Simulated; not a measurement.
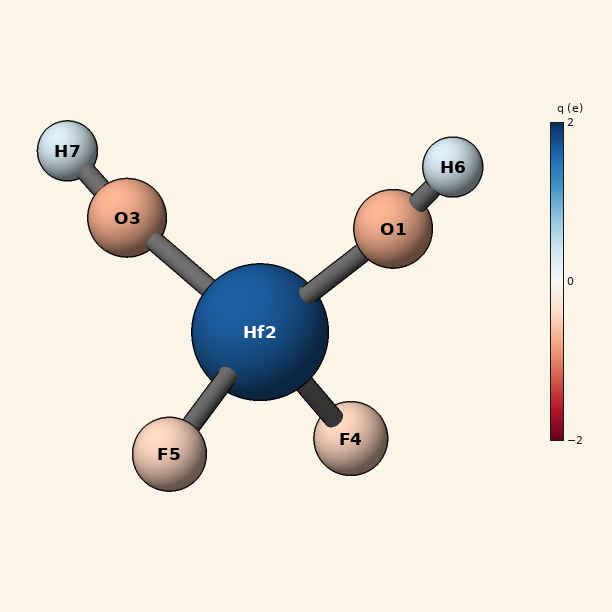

Atoms are coloured by their Mulliken charges. The species is neutral and a spin singlet. The computed structure is the end point of a PBE0-D4/def2-TZVP optimisation. Properties computed with RKS PBE0-D4/def2-TZVP, core potentials on Hf.

Which atom carries the highest charge (most positive or least negative)?

Answer. Hf2 (1.66 e).

And the lowest?

Answer. O1, O3 (−0.71 e).

Give the Mulliken charges atom by atom.

```json
{"atom": "O1", "value (e)": "−0.71"}
{"atom": "Hf2", "value (e)": "1.66"}
{"atom": "O3", "value (e)": "−0.71"}
{"atom": "F4", "value (e)": "−0.45"}
{"atom": "F5", "value (e)": "−0.45"}
{"atom": "H6", "value (e)": "0.33"}
{"atom": "H7", "value (e)": "0.33"}
```

Mulliken values depend strongly on the basis set and can even reverse the polarity of a bond.

Run time: the PBE0-D4/def2-TZVP relaxation behind this (7 atoms in its input) needed 31 s on 4 threads of Arm Neoverse V1. The host was shared, so the time is rough. The program was a development build.
